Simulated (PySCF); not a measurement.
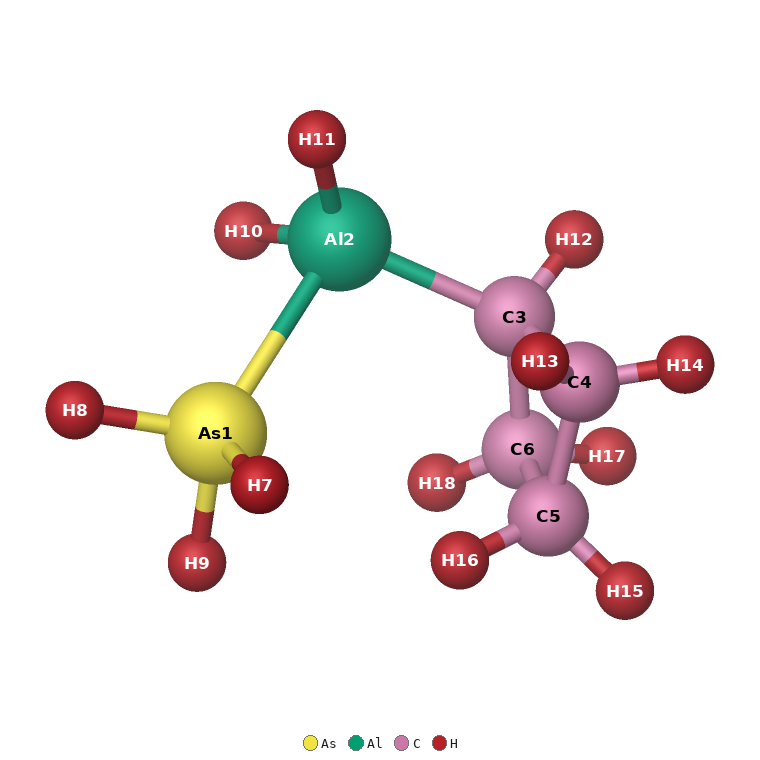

Numbered structure. The geometry was computed by an optimisation with PBE0-D3(BJ)/def2-SVP. No frequency run is at hand to confirm it as a minimum.

List the bonds and their lengths. Leave out bonds to hydrogen.

```json
{"bond": "As1–Al2", "length (Å)": "2.635"}
{"bond": "Al2–C3", "length (Å)": "1.982"}
{"bond": "C3–C4", "length (Å)": "1.552"}
{"bond": "C3–C6", "length (Å)": "1.553"}
{"bond": "C4–C5", "length (Å)": "1.541"}
{"bond": "C5–C6", "length (Å)": "1.541"}
```

Cost: the PBE0-D3(BJ)/def2-SVP geometry optimisation behind this (18 atoms in its input) took 4.3 min of wall time on one thread (processor not recorded).
